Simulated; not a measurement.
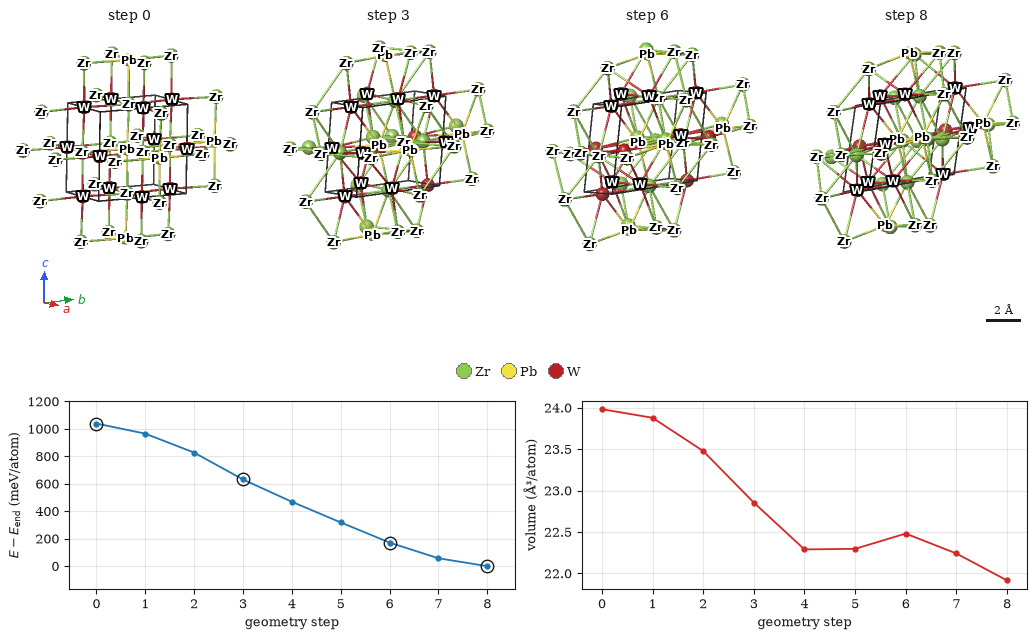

Frames of a relaxation of a crystal of Zr3PbW3 (a generated structure, set up in P1) (coarse preliminary run), marked on the history of the run. A ball-and-stick model of the cell of the calculation, seen slightly off an axis.

The calculation used DFT PBE, scalar-relativistic, plane waves, PAW. Set-up: plane-wave cutoff 420 eV; k-point mesh 4 × 4 × 4; occupations gaussian; smearing width 0.2 eV; no spin polarisation; cell and atoms relaxed; force threshold 0.025 eV/Å; at most 60 steps.

What happens along the run?

Answer. The run was cut off at its time limit before the relaxation converged, so the last structure is only a point on the way. The largest move relative to the cell is that of a W atom, 1.17 Å roughly along [0 −3 1]. By element the largest moves are W 1.17 Å, Zr 0.64 Å, Pb 0.52 Å. The drawn cell changes as follows: a 5.467 → 5.340 Å (−2.3 %), b 5.659 → 5.763 Å (+1.8 %), c 5.438 → 5.399 Å (−0.7 %), α 87.6° → 79.2°, β 87.2° → 73.7°, γ 90.5° → 98.0°; the volume changes by −8.6 %. Among the contacts that change: W–Zr 4.618 → 2.826 Å, W–Zr 4.673 → 3.180 Å, W–W 3.886 → 2.563 Å, W–W 3.800 → 2.608 Å. New near contacts form: Pb–W (3.85 → 2.81 Å), Pb–W (3.93 → 2.81 Å), W–W (3.80 → 2.61 Å), W–W (3.89 → 2.56 Å). Among the angles between lasting bonds that change: W–Zr–W 177.7° → 112.0°, Zr–W–Zr 177.7° → 112.0°, Zr–W–Zr 175.4° → 113.6°. The space group stays P1 (No. 1). After 8 geometry steps the energy has fallen by 1040 meV per atom. Largest force component: 1 eV/Å at the start, 0.56 eV/Å at the end. The pressure goes from 0.67 to 0.58 GPa. From step 0 to 3: W atoms move most (0.52 Å), volume −4.7 %, energy −408 meV per atom. From step 3 to 6: a W atom moves most (0.52 Å), volume −1.6 %, energy −460 meV per atom. From step 6 to 8: a Zr atom moves most (0.32 Å), volume −2.5 %, energy −172 meV per atom.

Cost: the PBE cell relaxation behind this (7 atoms in its input) was stopped at its time limit after 5.1 min of wall time on one thread of Arm Neoverse V2, with a peak memory of 0.55 GiB. Command: `dft run input.yaml --threads 1 --pin off --max-ram 2048MiB --backend cpu --events-out ev --progress --plain --runs-dir out`. The host was shared, and the program was a development build.
